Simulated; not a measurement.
# Single-point calculation of ZnAuI3

ZnAuI3 (Pm-3m, 5 atoms in the cell), computed with DFT PBE, scalar-relativistic, plane waves, PAW, no spin polarisation.

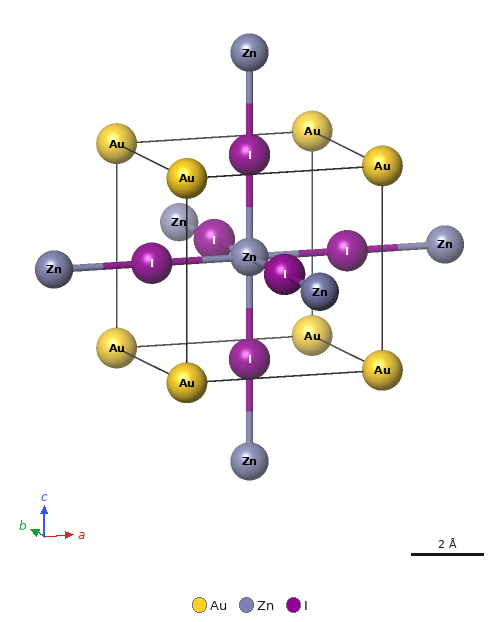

**Figure 1.** The input geometry (ball-and-stick view of the cell of the calculation, seen slightly off an axis; bonded neighbours outside the cell are drawn too). An atom can appear more than once, as a periodic image.

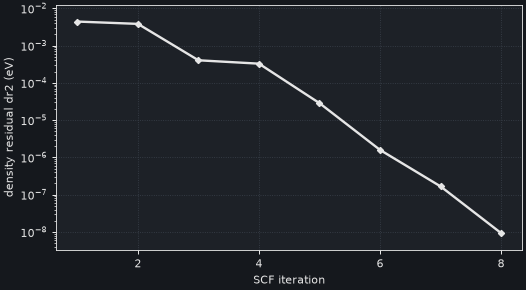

**Figure 2.** Convergence of the self-consistent field: density residual dr2 against the SCF iteration. The residual falls at every step.

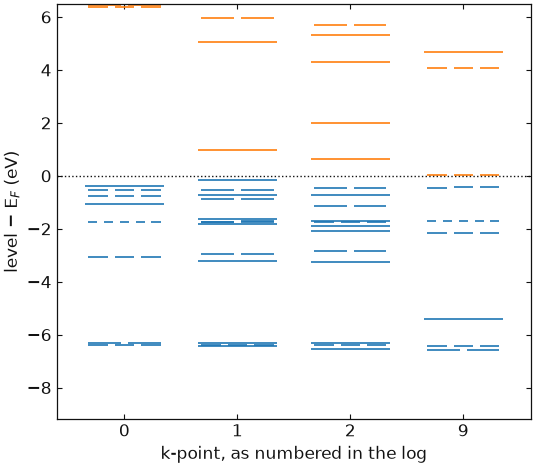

**Figure 3.** Kohn–Sham levels near the Fermi level (dotted) at the few k-points that the log prints; levels within 0.02 eV of each other stand side by side. The system is metallic on the full mesh.

The input that produced these results follows, with the program's output.

### Input file
```yaml
crystal:
  lattice:
    - [5.8376414561, 0.0, 0.0]
    - [0.0, 5.8376414561, 0.0]
    - [0.0, 0.0, 5.8376414561]
  atoms:
    - { symbol: Au, position: [0.0, 0.0, 0.0] }
    - { symbol: Zn, position: [0.5, 0.5, 0.5] }
    - { symbol: I, position: [0.5, 0.5, 0.0] }
    - { symbol: I, position: [0.5, 0.0, 0.5] }
    - { symbol: I, position: [0.0, 0.5, 0.5] }
basis:
  ecutwfc: 420
kpoints:
  mp_grid: { grid: [4, 4, 4] }
hamiltonian:
  xc: pbe
scf:
  occupations: { method: gaussian, width: 0.05 }
output:
  forces: true
  stress: true
  eigenvalues: true
```

Command:
```bash
dft run input.yaml --threads 1 --pin off --max-ram 1228MiB --backend cpu --events-out ev --progress --plain --runs-dir out
```

### Output
```
Engine: dft, aarch64-unknown-linux-gnu
Pseudopotentials: kind: paw
Pseudopotential: Au, paw, valence charge 19, recommended cutoff 420 eV (normal), Au.paw
Pseudopotential: Zn, paw, valence charge 12, recommended cutoff 420 eV (normal), Zn.paw
Pseudopotential: I, paw, valence charge 17, recommended cutoff 420 eV (normal), I.paw
Functional definition: PBE
  parameter kappa = 0.804
  parameter beta = 0.06672455060314922
  exchange = pbe_x(kappa = kappa, mu = beta*pi^2/3)
  correlation = pbe_c(beta = beta)
Crystal: 5 atoms, lattice volume = 198.935 Å³
Basis set: ecut = 420 eV, 3887 PW (Γ), exchange–correlation on 80×80×80 points (8 copies of the dense FFT grid, shifted against one another)
Bands: 50, of which v1, the nominal top of the filled ones, is band 41 counted from 1 (40 counted from 0)
Symmetry: 48 space group operations
Space group: Pm-3m (ITA 221), of the structure as read, at distance tolerance 5.8e-5 Å
k-points: 10 of 64
Non-local potential: Au, projectors of the file, l = 0: 3, l = 1: 2, l = 2: 2, l = 3: 1
Non-local potential: Zn, projectors of the file, l = 0: 2, l = 1: 2, l = 2: 3, l = 3: 1
Non-local potential: I, projectors of the file, l = 0: 2, l = 1: 2, l = 2: 2, l = 3: 2
PAW form: soft (Blöchl's): semilocal exchange-correlation on the pseudo side does not see the compensation charge
PAW one-centre angular grid: Au, 590 points (default); XC on 64 Gauss nodes
PAW one-centre angular grid: Zn, 590 points (default); XC on 64 Gauss nodes
PAW one-centre angular grid: I, 590 points (default); XC on 64 Gauss nodes
Initial density: superposition of atomic densities (neutral atoms: chi_scale 0, normalization atom), corrected by the library's trained network
Initial wavefunctions: pseudopotential atomic-orbital guess
Functional: x = pbe(κ = 0.804, μ = 0.2195149727645171), c = pbe(β = 0.06672455060314922)
SCF iter   1: F=—  HF=-39005.295792 eV  |F-HF|=—  |Δ(HF+E_count)|=         —  Δρ=1.42e-3  dr2=4.42e-3  ethr=1.77e-3  ⟨swp⟩=7.9  Hψ=2122  notcnv=0  defer=5
preconditioner: auto → LDOS  [insulator: Δε(μ)=0.191 eV  Ē_g=9.124 eV  σ=0.050 eV  W_gap=0.70  n_scr=32 (ndim 8)  ℏωp=17.5 eV  f_vac=0.094  D(μ)=3.82/eV (n_scr^D=26)  ε∞_Penn≈4.7  β→1.0]
SCF iter   2: F=—  HF=-39005.298801 eV  |F-HF|=—  |Δ(HF+E_count)|=   3.01e-3  Δρ=1.29e-3  dr2=3.83e-3  ethr=5.39e-6  ⟨swp⟩=2.6  Hψ=1068  notcnv=0  defer=22
SCF iter   3: F=—  HF=-39005.297907 eV  |F-HF|=—  |Δ(HF+E_count)|=   8.94e-4  Δρ=5.29e-4  dr2=4.04e-4  ethr=4.67e-6  ⟨swp⟩=2.1  Hψ=872  notcnv=0  defer=12
automatic band count: iteration 3 solves 49 bands in place of 50: the levels show a gap, and the empty bands left out lie too high to hold charge; the band table lists the bands solved (type scf.n_extra_bands for more)
SCF iter   4: F=—  HF=-39005.297867 eV  |F-HF|=—  |Δ(HF+E_count)|=   3.97e-5  Δρ=3.92e-4  dr2=3.28e-4  ethr=4.92e-7  ⟨swp⟩=2.0  Hψ=671  notcnv=0  defer=12
SCF iter   5: F=—  HF=-39005.297731 eV  |F-HF|=—  |Δ(HF+E_count)|=   1.36e-4  Δρ=9.52e-5  dr2=2.86e-5  ethr=4.00e-7  ⟨swp⟩=2.0  Hψ=640  notcnv=0  defer=12
SCF iter   6: F=—  HF=-39005.297673 eV  |F-HF|=—  |Δ(HF+E_count)|=   5.84e-5  Δρ=3.16e-5  dr2=1.59e-6  ethr=3.49e-8  ⟨swp⟩=2.0  Hψ=662  notcnv=0  defer=12
SCF iter   7: F=—  HF=-39005.297673 eV  |F-HF|=—  |Δ(HF+E_count)|=   2.13e-7  Δρ=6.49e-6  dr2=1.67e-7  ethr=1.94e-9  ⟨swp⟩=2.0  Hψ=870  notcnv=0  defer=12
SCF iter   8: F=-39005.297673 eV  HF=-39005.297673 eV  |F-HF|=4.91e-9  |Δ(HF+E_count)|=   7.87e-8  Δρ=1.95e-6  dr2=9.33e-9  ethr=1.22e-10  ⟨swp⟩=9.6  Hψ=2046  notcnv=0
SCF 1 converged in 8 iterations: F = -39005.297673 eV  dr2 = 9.33e-9
  greatest PAW one-centre occupation: 1.000 electrons in one spin orbital (limit 2), on the Au atom at site 0 (counted from 0), in its partial waves of l = 0
SCF converged after 8 iterations
Free energy (F): -39005.297673 eV
Harris-Foulkes:  -39005.297673 eV  (|F-HF|=4.91e-9)
Internal energy: -39005.293055 eV  (E = F + TS)
E sigma→0 (E₀):  -39005.295364 eV
Entropy (-TS):   -0.004617 eV (-0.923 meV/atom)
Fermi energy:    4.284995 eV
--- Per-component energies (eV) ---
  E_band       = -1681.277099
  E_kinetic    = 1297.576854
  E_local      = -11237.654721  (includes V_loc(G=0)·N_el)
  E_nonlocal   = 421.839066
  E_hartree    = 5276.644866
  E_xc         = -740.589451
  E_vxc        = -700.703187  (∫ρ·V_xc dr)
  E_paw        = -25988.000902  (= ΣΔE_a)
  E_vpaw       = -2015.633649  (= ΣTr[D̂ρ^β])
  E_aug_tail   = 0.001061  (compensation charges beyond the density's cutoff)
  E_ewald      = -8035.109829
  E_smearing   = -0.004617  (= −TS)
  E_closure    = -0.000000  (closes the sum)
  Σ components = -39005.297673   (vs F -39005.297673, Δ=0.00e0)
--- Forces (eV/Å), atoms counted from 1 ---
  atom   1  Au    -0.00000000     0.00000000     0.00000000
  atom   2  Zn     0.00000000    -0.00000000    -0.00000000
  atom   3  I      0.00000000    -0.00000000     0.00000000
  atom   4  I      0.00000000    -0.00000000     0.00000000
  atom   5  I      0.00000000     0.00000000     0.00000000
  max |Σ_I F_I| component: 8.86e-29 eV/Å
--- Stress (GPa, compression-positive) ---
       -2.352241       0.000000      -0.000000
        0.000000      -2.352241      -0.000000
        0.000000      -0.000000      -2.352241
  P = ⅓ Tr σ = -2.3522 GPa (-23.522 kbar)
--- Band table (eV; the first three rows and the last of 10) ---
  k-point 0: bands = ["-98.7700", "-50.3009", "-50.3009", "-50.3009", "-39.7728", "-39.7721", "-39.7721", "-39.7384", "-39.7384", "-39.7384", "-39.7371", "-39.7371", "-39.7371", "-39.6397", "-39.6397", "-39.6391", "-39.6389", "-39.6389", "-39.6389", "-7.7330", "-6.9629", "-6.9629", "-2.1062", "-2.1062", "-2.1062", "-2.0402", "-2.0402", "1.2330", "1.2330", "1.2330", "2.5509", "2.5509", "2.5567", "2.5567", "2.5567", "3.2391", "3.5352", "3.5352", "3.5352", "3.7651", "3.7651", "3.7651", "3.8969", "10.6532", "10.6532", "10.6532", "10.7526", "10.7526", "10.9511"]
  k-point 1: bands = ["-98.7700", "-50.3009", "-50.3009", "-50.3009", "-39.7727", "-39.7722", "-39.7721", "-39.7384", "-39.7383", "-39.7383", "-39.7373", "-39.7373", "-39.7371", "-39.6397", "-39.6396", "-39.6391", "-39.6389", "-39.6389", "-39.6389", "-7.6397", "-7.0485", "-6.9600", "-2.1536", "-2.1114", "-2.1114", "-2.1062", "-2.0400", "1.0861", "1.3265", "1.3265", "2.4666", "2.5355", "2.5355", "2.5577", "2.5648", "2.6421", "3.4011", "3.4011", "3.5580", "3.7580", "3.7580", "4.1094", "5.2601", "9.3295", "10.2400", "10.2400", "10.7645", "11.3876", "11.4547"]
  k-point 2: bands = ["-98.7700", "-50.3009", "-50.3009", "-50.3009", "-39.7726", "-39.7723", "-39.7721", "-39.7385", "-39.7378", "-39.7378", "-39.7378", "-39.7378", "-39.7371", "-39.6397", "-39.6395", "-39.6393", "-39.6389", "-39.6389", "-39.6389", "-7.4989", "-7.1820", "-6.9572", "-2.2618", "-2.1166", "-2.1166", "-2.1061", "-2.0399", "1.0318", "1.4312", "1.4312", "2.1950", "2.3883", "2.5509", "2.5509", "2.5587", "2.5784", "3.1477", "3.1477", "3.5767", "3.8323", "3.8323", "4.9344", "6.2791", "8.5892", "9.6034", "9.9673", "9.9673", "10.9048", "12.4978"]
  k-point 9: bands = ["-98.7700", "-50.3009", "-50.3009", "-50.3009", "-39.7723", "-39.7723", "-39.7723", "-39.7379", "-39.7379", "-39.7379", "-39.7377", "-39.7377", "-39.7377", "-39.6395", "-39.6395", "-39.6395", "-39.6390", "-39.6388", "-39.6388", "-7.1619", "-7.1619", "-7.1619", "-2.2933", "-2.2933", "-2.1291", "-2.1291", "-2.1291", "-1.1339", "2.1389", "2.1389", "2.1389", "2.5679", "2.5679", "2.5679", "2.5862", "2.5862", "3.8385", "3.8523", "3.8523", "4.3124", "4.3124", "4.3124", "8.3743", "8.3743", "8.3743", "8.9696", "10.8250", "10.8250", "10.8250"]
```

### Key numbers

| quantity | value |
| --- | --- |
| outcome | converged |
| space group (tolerance 0.01 Å) | Pm-3m (221) |
| electrons treated | 82 |
| free energy | −39005.2977 eV |
| Fermi energy | 4.285 eV |
| gap on the k-point mesh | none (metallic) |
| pressure | −2.35 GPa |
| largest force (length of the vector) | under 0.001 eV/Å |
| hardware | 1 thread of Arm Neoverse N1, 54 GiB of memory available, shared host |
| wall time | 13 s |
| peak memory | 0.45 GiB |

### Notes

Spin–orbit coupling is left out, which matters for Au.
